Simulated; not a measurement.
# Layer-resolved density of states of 1T-MnSeTe monolayer

The density of states of 1T-MnSeTe monolayer, projected onto the atoms of each layer (PBE-D3(BJ), 48 × 48 k-points in the plane). Symbols along the top name the layers, the dashed line is the Fermi level. The brightest or darkest 1 % of values share one colour.

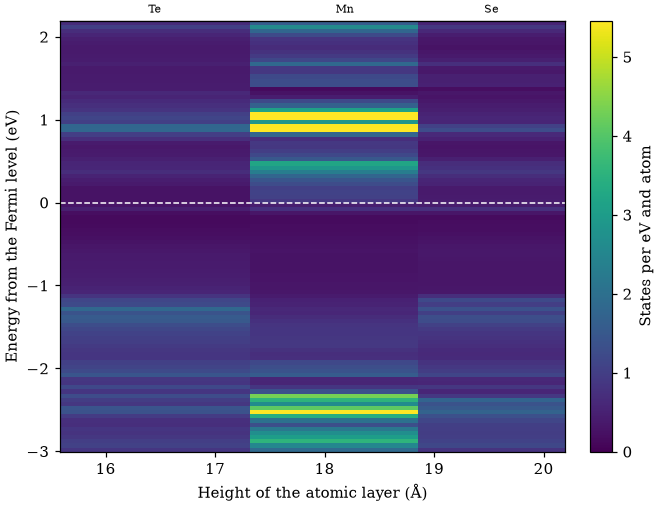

Within 1 eV of the Fermi level the Mn layer at 18.2 Å has the most states, 1.16 per eV and atom, and the Se layer at 19.5 Å the fewest, 0.44. Only some of the empty bands were computed, so the map stops below the last of them and may lack states near its top. Spin–orbit coupling is left out. The sheet is a model: the run doesn't tell whether it can be made.

Cost of the run (SCF, bands and DOS, PBE-D3(BJ), spin-polarised, MnTeSe, 3 atoms, k-mesh 48×48×1, cutoff 420 eV): 5.4 min of wall time on 4 threads of Arm Neoverse V1, shared host.
